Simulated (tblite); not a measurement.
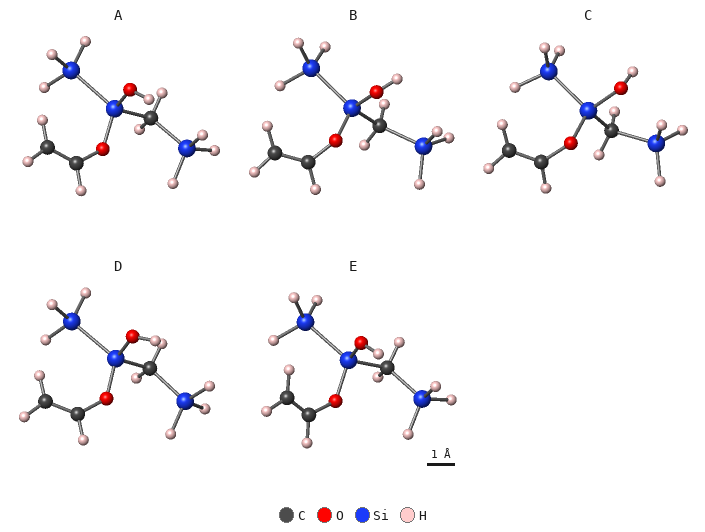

5 geometries from one relaxation of C$_{3}$H$_{12}$O$_{2}$Si$_{3}$, in shuffled order. A ball-and-stick model, seen at a tilt.

Method: tblite 0.8.0, GFN2-xTB geometry optimisation, gas phase. 

**Order the frames from highest to lowest energy.**

C, B, D, A, E. They are steps 0, 49, 84, 189, 244, at +26.7 kcal/mol, +4.36 kcal/mol, +1.62 kcal/mol, +0.48 kcal/mol relative to the last. After 244 geometry steps the energy has fallen by 26.7 kcal/mol. The largest move after the best rigid fit is that of an H atom, 1.94 Å. By element the largest moves are H 1.94 Å, O 1.19 Å, C 0.82 Å, Si 0.58 Å. Near-neighbour distances that change, for instance: O–Si 1.737 → 1.636 Å, Si–Si 2.201 → 2.300 Å, O–Si 1.724 → 1.650 Å, C–O 1.393 → 1.343 Å. Bond angles that change, for instance: Si–O–H 109.4° → 121.9°, O–Si–C 109.9° → 99.6°, Si–C–Si 105.7° → 115.8°. Among other motions, groups turn about O–Si by about 115°, O–Si by about 105°, C–O by about 75°.

Run time: the GFN2-xTB geometry optimisation behind this (20 atoms in its input) needed 2.5 s of wall time on one thread of Arm Neoverse V1, with a peak memory of 0.18 GiB. The host was shared, so the time is rough.
